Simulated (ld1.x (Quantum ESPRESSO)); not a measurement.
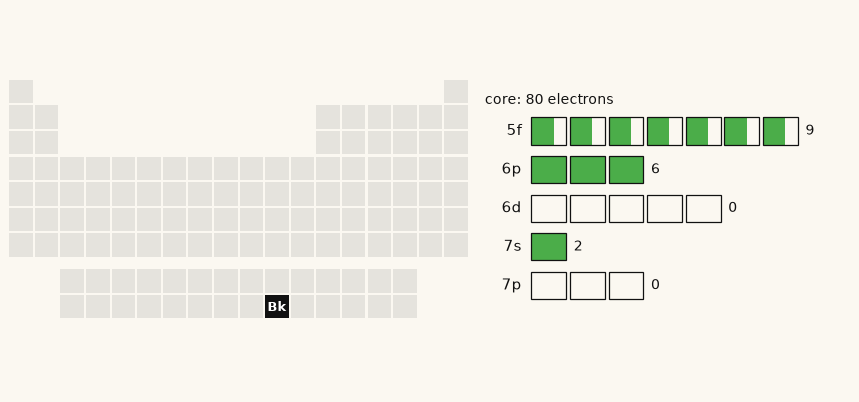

Fig. 1: Left, the place of berkelium in the periodic table; right, the valence shells of the reference configuration: a box for each of the 2l + 1 orbitals, shaded by the share of the shell that is filled, with the electron count at the right.

Pseudopotential generation for Bk (part 1 of 2)

Berkelium (Bk, Z = 97), core [Xe] 4f14 5d10 6s2, reference valence 5f9 6p6 6d0 7s2 7p0, valence charge 17. Computed at this level: TM potential, PBE, scalar-relativistic, made with ld1.x (Quantum ESPRESSO) 7.5.

The input:
```
 &input
   title='Bk', zed=97., rel=1, dft='PBE', iswitch=3,
   config='[Rn] 5f9 6d0 7s2 7p0',
   nld=4, rlderiv=4.20, eminld=-4.0, emaxld=5.0, deld=0.02
 /
 &inputp
   pseudotype=2, tm=.true., lloc=2,
   nlcc=.false.,
   file_pseudopw='Bk.UPF', file_wfcaegen='ae.wfc', file_wfcncgen='nc.wfc', file_beta='beta', file_chi='chi'
 /
4
7S  1  0   2.00   0.00  3.45  3.45  0.0
6P  2  1   6.00   0.00  1.85  1.85  0.0
5F  4  3   9.00   0.00  1.00  1.00  0.0
6D  3  2   0.00   0.00  3.85  3.85  0.0
 &test
   configts(1)='5f9 6p6 6d0 7s2 7p0'
 /
```

Input of the test run:
```
 &input
   title='Bk', zed=97., rel=1, dft='PBE', iswitch=2,
   config='[Rn] 5f9 6d0 7s2 7p0'
 /
 &test
   file_pseudo='Bk.UPF', nconf=8,
   configts(1)='5f9 6p6 6d0 7s2 7p0',
   configts(2)='5f9 6p6 6d0 7s1 7p0',
   configts(3)='5f9 6p6 6d0 7s0 7p0',
   configts(4)='5f8 6p6 6d0 7s0 7p0',
   configts(5)='5f9 6p6 6d0 7s1.5 7p0',
   configts(6)='5f9 6p5 6d0 7s2 7p0',
   configts(7)='5f7 6p6 6d0 7s0 7p0',
   configts(8)='5f9 6p6 6d0.5 7s1.5 7p0'
 /
```

Run as:
```bash
ld1.x < Bk.in > Bk.out
```

Output:
```
     Program LD1 v.7.5
     --------------------------- All-electron run ----------------------------

     Bk
     scalar relativistic calculation

     atomic number is 97.00
     dft =PBE   lsd =0 sic =0 latt =0  beta=0.20 tr2=1.0E-14
     Exchange-correlation= PBE
                           (   1   4   3   4   0   0   0)
     mesh =1295 r(mesh) =  99.51307 a.u. xmin = -7.00 dx = 0.01250
     1 Ry =  13.60569312 eV, c = 137.03599908

     n l     nl                  e(Ry)          e(Ha)          e(eV)
     1 0     1S 1( 2.00)     -9729.1672     -4864.5836   -132372.0630
     2 0     2S 1( 2.00)     -1856.8187      -928.4093    -25263.3051
     2 1     2P 1( 6.00)     -1509.5824      -754.7912    -20538.9146
     3 0     3S 1( 2.00)      -476.6300      -238.3150     -6484.8816
     3 1     3P 1( 6.00)      -381.5429      -190.7715     -5191.1561
     4 0     4S 1( 2.00)      -125.1025       -62.5513     -1702.1063
     4 1     4P 1( 6.00)       -94.1470       -47.0735     -1280.9357
     3 2     3D 1(10.00)      -306.3094      -153.1547     -4167.5518
     5 0     5S 1( 2.00)       -28.3484       -14.1742      -385.6994
     5 1     5P 1( 6.00)       -18.5469        -9.2734      -252.3429
     4 2     4D 1(10.00)       -65.5158       -32.7579      -891.3883
     6 0     6S 1( 2.00)        -4.0024        -2.0012       -54.4557
     5 2     5D 1(10.00)        -8.9213        -4.4607      -121.3809
     4 3     4F 1(14.00)       -36.0135       -18.0068      -489.9888
     6 1     6P 1( 6.00)        -1.7445        -0.8722       -23.7346
     5 3     5F 1( 9.00)        -0.2629        -0.1314        -3.5764
     6 2     6D 1( 0.00)        -0.0659        -0.0329        -0.8965
     7 0     7S 1( 2.00)        -0.2894        -0.1447        -3.9375
     7 1     7P 1( 0.00)        -0.0656        -0.0328        -0.8920

     final scf error:  7.5E-15 reached in  39 iterations

     Etot =  -64154.897339 Ry,  -32077.448670 Ha, -872871.845536 eV

     Ekin =   77495.309625 Ry,   38747.654812 Ha, 1054377.401228 eV
     Encl = -164298.351749 Ry,  -82149.175874 Ha,-2235392.954509 eV
     Eh   =   23688.564630 Ry,   11844.282315 Ha,  322299.340878 eV
     Exc  =   -1040.419845 Ry,    -520.209923 Ha,  -14155.633133 eV

     normalization and overlap integrals

     s(1S/1S) =  1.000000  <r> =   0.0126  <r2> =    0.0002  r(max) =   0.0074
     s(2S/2S) =  1.000000  <r> =   0.0528  <r2> =    0.0033  r(max) =   0.0445
     s(2P/2P) =  1.000000  <r> =   0.0500  <r2> =    0.0031  r(max) =   0.0388
     s(3S/3S) =  1.000000  <r> =   0.1363  <r2> =    0.0213  r(max) =   0.1256
     s(3P/3P) =  1.000000  <r> =   0.1419  <r2> =    0.0234  r(max) =   0.1304
     s(4S/4S) =  1.000000  <r> =   0.2935  <r2> =    0.0972  r(max) =   0.2795
     s(4P/4P) =  1.000000  <r> =   0.3188  <r2> =    0.1153  r(max) =   0.3013
     s(3D/3D) =  1.000000  <r> =   0.1295  <r2> =    0.0196  r(max) =   0.1068
     s(5S/5S) =  1.000000  <r> =   0.6007  <r2> =    0.4032  r(max) =   0.5771
     s(5P/5P) =  1.000000  <r> =   0.6797  <r2> =    0.5184  r(max) =   0.6378
     s(4D/4D) =  1.000000  <r> =   0.3298  <r2> =    0.1250  r(max) =   0.3051
     s(6S/6S) =  1.000000  <r> =   1.3278  <r2> =    1.9721  r(max) =   1.2066
     s(5D/5D) =  1.000000  <r> =   0.7893  <r2> =    0.7074  r(max) =   0.7138
     s(4F/4F) =  1.000000  <r> =   0.3214  <r2> =    0.1203  r(max) =   0.2626
     s(6P/6P) =  1.000000  <r> =   1.6866  <r2> =    3.2171  r(max) =   1.4737
     s(5F/5F) =  1.000000  <r> =   1.2498  <r2> =    1.9943  r(max) =   0.8939
     s(6D/6D) =  1.000000  <r> =   3.8943  <r2> =   19.4503  r(max) =   2.4298
     s(7S/7S) =  1.000000  <r> =   3.9847  <r2> =   18.0944  r(max) =   3.3211
     s(7P/7P) =  1.000000  <r> =   6.4087  <r2> =   47.6464  r(max) =   5.1438

     ------------------------ End of All-electron run ------------------------

     --------------------- Generating NC pseudopotential ---------------------

      Generating local pot.: lloc=2, matching radius rcloc =   3.8500

      Wfc   7S  rcut= 3.491  Using Troullier-Martins method

      Wfc   6P  rcut= 1.869  Using Troullier-Martins method

      Wfc   5F  rcut= 1.000  Using Troullier-Martins method

     ------------------- End of pseudopotential generation -------------------

     --------------------------- All-electron run ----------------------------

     Bk
     scalar relativistic calculation

     atomic number is 97.00
     dft =PBE   lsd =0 sic =0 latt =0  beta=0.20 tr2=1.0E-14
     Exchange-correlation= PBE
                           (   1   4   3   4   0   0   0)
     mesh =1295 r(mesh) =  99.51307 a.u. xmin = -7.00 dx = 0.01250
     1 Ry =  13.60569312 eV, c = 137.03599908

     n l     nl                  e(Ry)          e(Ha)          e(eV)
     1 0     1S 1( 2.00)     -9729.1672     -4864.5836   -132372.0630
     2 0     2S 1( 2.00)     -1856.8187      -928.4093    -25263.3051
     2 1     2P 1( 6.00)     -1509.5824      -754.7912    -20538.9146
     3 0     3S 1( 2.00)      -476.6300      -238.3150     -6484.8816
     3 1     3P 1( 6.00)      -381.5429      -190.7715     -5191.1561
     4 0     4S 1( 2.00)      -125.1025       -62.5513     -1702.1063
     4 1     4P 1( 6.00)       -94.1470       -47.0735     -1280.9357
     3 2     3D 1(10.00)      -306.3094      -153.1547     -4167.5518
     5 0     5S 1( 2.00)       -28.3484       -14.1742      -385.6994
     5 1     5P 1( 6.00)       -18.5469        -9.2734      -252.3429
     4 2     4D 1(10.00)       -65.5158       -32.7579      -891.3883
     6 0     6S 1( 2.00)        -4.0024        -2.0012       -54.4557
     5 2     5D 1(10.00)        -8.9213        -4.4607      -121.3809
     4 3     4F 1(14.00)       -36.0135       -18.0068      -489.9888
     6 1     6P 1( 6.00)        -1.7445        -0.8722       -23.7346
     5 3     5F 1( 9.00)        -0.2629        -0.1314        -3.5764
     6 2     6D 1( 0.00)        -0.0659        -0.0329        -0.8965
     7 0     7S 1( 2.00)        -0.2894        -0.1447        -3.9375
     7 1     7P 1( 0.00)        -0.0656        -0.0328        -0.8920

     final scf error:  7.5E-15 reached in  39 iterations

     Etot =  -64154.897339 Ry,  -32077.448670 Ha, -872871.845536 eV

     Ekin =   77495.309625 Ry,   38747.654812 Ha, 1054377.401228 eV
     Encl = -164298.351749 Ry,  -82149.175874 Ha,-2235392.954509 eV
     Eh   =   23688.564630 Ry,   11844.282315 Ha,  322299.340878 eV
     Exc  =   -1040.419845 Ry,    -520.209923 Ha,  -14155.633133 eV

     normalization and overlap integrals

     s(1S/1S) =  1.000000  <r> =   0.0126  <r2> =    0.0002  r(max) =   0.0074
     s(2S/2S) =  1.000000  <r> =   0.0528  <r2> =    0.0033  r(max) =   0.0445
     s(2P/2P) =  1.000000  <r> =   0.0500  <r2> =    0.0031  r(max) =   0.0388
     s(3S/3S) =  1.000000  <r> =   0.1363  <r2> =    0.0213  r(max) =   0.1256
     s(3P/3P) =  1.000000  <r> =   0.1419  <r2> =    0.0234  r(max) =   0.1304
     s(4S/4S) =  1.000000  <r> =   0.2935  <r2> =    0.0972  r(max) =   0.2795
     s(4P/4P) =  1.000000  <r> =   0.3188  <r2> =    0.1153  r(max) =   0.3013
     s(3D/3D) =  1.000000  <r> =   0.1295  <r2> =    0.0196  r(max) =   0.1068
     s(5S/5S) =  1.000000  <r> =   0.6007  <r2> =    0.4032  r(max) =   0.5771
     s(5P/5P) =  1.000000  <r> =   0.6797  <r2> =    0.5184  r(max) =   0.6378
     s(4D/4D) =  1.000000  <r> =   0.3298  <r2> =    0.1250  r(max) =   0.3051
     s(6S/6S) =  1.000000  <r> =   1.3278  <r2> =    1.9721  r(max) =   1.2066
     s(5D/5D) =  1.000000  <r> =   0.7893  <r2> =    0.7074  r(max) =   0.7138
     s(4F/4F) =  1.000000  <r> =   0.3214  <r2> =    0.1203  r(max) =   0.2626
     s(6P/6P) =  1.000000  <r> =   1.6866  <r2> =    3.2171  r(max) =   1.4737
     s(5F/5F) =  1.000000  <r> =   1.2498  <r2> =    1.9943  r(max) =   0.8939
     s(6D/6D) =  1.000000  <r> =   3.8943  <r2> =   19.4503  r(max) =   2.4298
     s(7S/7S) =  1.000000  <r> =   3.9847  <r2> =   18.0944  r(max) =   3.3211
     s(7P/7P) =  1.000000  <r> =   6.4087  <r2> =   47.6464  r(max) =   5.1438

     ------------------------ End of All-electron run ------------------------

     Computing logarithmic derivative in   4.18522
     Computing logarithmic derivative in   4.18522
     Computing the partial wave expansion
     R is outside the sphere for l=    0 j= 0.00
     R is outside the sphere for l=    1 j= 0.00
       no projector for channel:   2
     R is outside the sphere for l=    3 j= 0.00

     ---------------------- Testing the pseudopotential ----------------------

     Bk
     scalar relativistic calculation

     atomic number is 97.00   valence charge is 17.00
     dft =PBE   lsd =0 sic =0 latt =0  beta=0.20 tr2=1.0E-14
     mesh =1295 r(mesh) =  99.51307 xmin = -7.00 dx = 0.01250

     n l     nl             e AE (Ry)        e PS (Ry)    De AE-PS (Ry)
     4 3     5F   1( 9.00)       -0.26286       -0.26258       -0.00027
     2 1     6P   1( 6.00)       -1.74446       -1.74447        0.00001
     3 2     6D   1( 0.00)       -0.06589       -0.06589        0.00000
     1 0     7S   1( 2.00)       -0.28940       -0.28940        0.00000
     3 1     7P   1( 0.00)       -0.06556       -0.06624        0.00068

     eps = 1.2E-15  iter = 50

     Etot =  -64154.897339 Ry,  -32077.448670 Ha, -872871.845536 eV
     Etotps =  -168.076625 Ry,     -84.038313 Ha,   -2286.798981 eV

     Ekin =     152.934832 Ry,      76.467416 Ha,    2080.784392 eV
     Encl =    -350.027592 Ry,    -175.013796 Ha,   -4762.368001 eV
     Ehrt =     160.413296 Ry,      80.206648 Ha,    2182.534078 eV
     Ecxc =     -19.034312 Ry,      -9.517156 Ha,    -258.975005 eV
     Epseu=    -112.362849 Ry,     -56.181425 Ha,   -1528.774446 eV

     ---------------------- End of pseudopotential test ----------------------
```

Output of the test run (extracts):
```
     ---------------------- Testing the pseudopotential ----------------------

     Bk
     scalar relativistic calculation

     atomic number is 97.00   valence charge is 17.00
     dft =PBE   lsd =0 sic =0 latt =0  beta=0.20 tr2=1.0E-14
     mesh =1295 r(mesh) =  99.51307 xmin = -7.00 dx = 0.01250

     n l     nl             e AE (Ry)        e PS (Ry)    De AE-PS (Ry)
     4 3     5F   1( 9.00)       -0.26286       -0.26258       -0.00027
     2 1     6P   1( 6.00)       -1.74446       -1.74447        0.00001
     3 2     6D   1( 0.00)       -0.06589       -0.06589        0.00000
     1 0     7S   1( 2.00)       -0.28940       -0.28940        0.00000
     3 1     7P   1( 0.00)       -0.06556       -0.06624        0.00068

     eps = 1.5E-15  iter = 31

     Etot =  -64154.897340 Ry,  -32077.448670 Ha, -872871.845541 eV
     Etotps =  -168.076625 Ry,     -84.038312 Ha,   -2286.798981 eV

     Ekin =     152.934832 Ry,      76.467416 Ha,    2080.784392 eV
     Encl =    -350.027592 Ry,    -175.013796 Ha,   -4762.368000 eV
     Ehrt =     160.413296 Ry,      80.206648 Ha,    2182.534077 eV
     Ecxc =     -19.034312 Ry,      -9.517156 Ha,    -258.975005 eV
     Epseu=    -112.362849 Ry,     -56.181425 Ha,   -1528.774445 eV

     ---------------------- End of pseudopotential test ----------------------

     ---------------------- Testing the pseudopotential ----------------------

     Bk
     scalar relativistic calculation

     atomic number is 97.00   valence charge is 17.00
     dft =PBE   lsd =0 sic =0 latt =0  beta=0.20 tr2=1.0E-14
     mesh =1295 r(mesh) =  99.51307 xmin = -7.00 dx = 0.01250

     n l     nl             e AE (Ry)        e PS (Ry)    De AE-PS (Ry)
     4 3     5F   1( 9.00)       -0.74165       -0.25613       -0.48552  !
     2 1     6P   1( 6.00)       -2.22645       -2.83463        0.60818  !
     3 2     6D   1( 0.00)       -0.48099       -0.48099        0.00000
     1 0     7S   1( 1.00)       -0.67954       -0.20386       -0.47567  !
     3 1     7P   1( 0.00)       -0.37547       -0.37547        0.00000

     eps = 1.6E-15  iter = 29

     Etot =  -64154.417827 Ry,  -32077.208913 Ha, -872865.321438 eV
     Etotps =   -19.516787 Ry,      -9.758394 Ha,    -265.539419 eV
     dEtot_ae =       0.479513 Ry
     dEtot_ps =     148.559838 Ry,   Delta E=    -148.080325 Ry

     Ekin =     -19.516787 Ry,      -9.758394 Ha,    -265.539419 eV
     Encl =       0.000000 Ry,       0.000000 Ha,       0.000000 eV
     Ehrt =       0.000000 Ry,       0.000000 Ha,       0.000000 eV
     Ecxc =       0.000000 Ry,       0.000000 Ha,       0.000000 eV

     ---------------------- End of pseudopotential test ----------------------

     ---------------------- Testing the pseudopotential ----------------------

     Bk
     scalar relativistic calculation

     atomic number is 97.00   valence charge is 17.00
     dft =PBE   lsd =0 sic =0 latt =0  beta=0.20 tr2=1.0E-14
     mesh =1295 r(mesh) =  99.51307 xmin = -7.00 dx = 0.01250

     n l     nl             e AE (Ry)        e PS (Ry)    De AE-PS (Ry)
     4 3     5F   1( 9.00)       -1.29426       -1.28208       -0.01218  !
     2 1     6P   1( 6.00)       -2.77996       -2.77591       -0.00405
     3 2     6D   1( 0.00)       -0.96609       -0.96453       -0.00156
     1 0     7S   1( 0.00)       -1.11628       -1.11628        0.00000
     3 1     7P   1( 0.00)       -0.72619       -0.73140        0.00521  !

     eps = 9.8E-17  iter =  9

     Etot =  -64153.522672 Ry,  -32076.761336 Ha, -872853.142239 eV
     Etotps =  -166.700314 Ry,     -83.350157 Ha,   -2268.073311 eV
     dEtot_ae =       1.374667 Ry
     dEtot_ps =       1.376311 Ry,   Delta E=      -0.001644 Ry

     Ekin =     153.926994 Ry,      76.963497 Ha,    2094.283448 eV
     Encl =    -332.442772 Ry,    -166.221386 Ha,   -4523.114334 eV
     Ehrt =     144.069587 Ry,      72.034794 Ha,    1960.166594 eV
     Ecxc =     -18.428114 Ry,      -9.214057 Ha,    -250.727265 eV
     Epseu=    -113.826009 Ry,     -56.913005 Ha,   -1548.681754 eV

     ---------------------- End of pseudopotential test ----------------------

     ---------------------- Testing the pseudopotential ----------------------

     Bk
     scalar relativistic calculation

     atomic number is 97.00   valence charge is 17.00
     dft =PBE   lsd =0 sic =0 latt =0  beta=0.20 tr2=1.0E-14
     mesh =1295 r(mesh) =  99.51307 xmin = -7.00 dx = 0.01250

     n l     nl             e AE (Ry)        e PS (Ry)    De AE-PS (Ry)
     4 3     5F   1( 8.00)       -2.33735       -2.33761        0.00026
     2 1     6P   1( 6.00)       -3.71564       -3.71112       -0.00452
     3 2     6D   1( 0.00)       -1.70854       -1.69688       -0.01165  !
     1 0     7S   1( 0.00)       -1.73508       -1.73508        0.00000
     3 1     7P   1( 0.00)       -1.23174       -1.24699        0.01525  !

     eps = 9.2E-15  iter = 13

     Etot =  -64151.714468 Ry,  -32075.857234 Ha, -872828.540369 eV
     Etotps =  -164.902229 Ry,     -82.451114 Ha,   -2243.609120 eV
     dEtot_ae =       3.182871 Ry
     dEtot_ps =       3.174396 Ry,   Delta E=       0.008475 Ry

     Ekin =     145.723982 Ry,      72.861991 Ha,    1982.675780 eV
     Encl =    -314.738439 Ry,    -157.369219 Ha,   -4282.234614 eV
     Ehrt =     129.164248 Ry,      64.582124 Ha,    1757.369123 eV
     Ecxc =     -17.345250 Ry,      -8.672625 Ha,    -235.994149 eV
     Epseu=    -107.706770 Ry,     -53.853385 Ha,   -1465.425260 eV

     ---------------------- End of pseudopotential test ----------------------

     ---------------------- Testing the pseudopotential ----------------------

     Bk
     scalar relativistic calculation

     atomic number is 97.00   valence charge is 17.00
     dft =PBE   lsd =0 sic =0 latt =0  beta=0.20 tr2=1.0E-14
     mesh =1295 r(mesh) =  99.51307 xmin = -7.00 dx = 0.01250

     n l     nl             e AE (Ry)        e PS (Ry)    De AE-PS (Ry)
     4 3     5F   1( 9.00)       -0.49172       -0.49340        0.00169
     2 1     6P   1( 6.00)       -1.97505       -1.97751        0.00246
     3 2     6D   1( 0.00)       -0.26280       -0.26410        0.00129
     1 0     7S   1( 1.50)       -0.47769       -0.47861        0.00092
     3 1     7P   1( 0.00)       -0.21254       -0.21430        0.00176

     eps = 9.3E-16  iter = 25

     Etot =  -64154.706354 Ry,  -32077.353177 Ha, -872869.247048 eV
     Etotps =  -167.885205 Ry,     -83.942602 Ha,   -2284.194579 eV
     dEtot_ae =       0.190986 Ry
     dEtot_ps =       0.191420 Ry,   Delta E=      -0.000434 Ry

     Ekin =     153.227742 Ry,      76.613871 Ha,    2084.769640 eV
     Encl =    -346.064148 Ry,    -173.032074 Ha,   -4708.442594 eV
     Ehrt =     156.560096 Ry,      78.280048 Ha,    2130.108619 eV
     Ecxc =     -18.885618 Ry,      -9.442809 Ha,    -256.951928 eV
     Epseu=    -112.723277 Ry,     -56.361639 Ha,   -1533.678316 eV

     ---------------------- End of pseudopotential test ----------------------

     ---------------------- Testing the pseudopotential ----------------------

     Bk
     scalar relativistic calculation

     atomic number is 97.00   valence charge is 17.00
     dft =PBE   lsd =0 sic =0 latt =0  beta=0.20 tr2=1.0E-14
     mesh =1295 r(mesh) =  99.51307 xmin = -7.00 dx = 0.01250

     n l     nl             e AE (Ry)        e PS (Ry)    De AE-PS (Ry)
     4 3     5F   1( 9.00)       -1.02916       -1.29016        0.26101  !
     2 1     6P   1( 5.00)       -2.48033       -2.73293        0.25260  !
     3 2     6D   1( 0.00)       -0.62691       -0.62691        0.00000
     1 0     7S   1( 2.00)       -0.78140       -0.78140        0.00000
     3 1     7P   1( 0.00)       -0.43136       -0.43136        0.00000

     eps = 3.2E-24  iter =  6

     Etot =  -64152.798244 Ry,  -32076.399122 Ha, -872843.285893 eV
     Etotps =   -26.838919 Ry,     -13.419459 Ha,    -365.162096 eV
     dEtot_ae =       2.099095 Ry
     dEtot_ps =     141.237706 Ry,   Delta E=    -139.138611 Ry

     Ekin =     -26.838919 Ry,     -13.419459 Ha,    -365.162096 eV
     Encl =       0.000000 Ry,       0.000000 Ha,       0.000000 eV
     Ehrt =       0.000000 Ry,       0.000000 Ha,       0.000000 eV
     Ecxc =       0.000000 Ry,       0.000000 Ha,       0.000000 eV

     ---------------------- End of pseudopotential test ----------------------
```

(Continued in part 2.) Outcome of the run: generated, with a ghost state.

Timing: the calculation behind this took 3.7 s on one thread (processor not recorded).
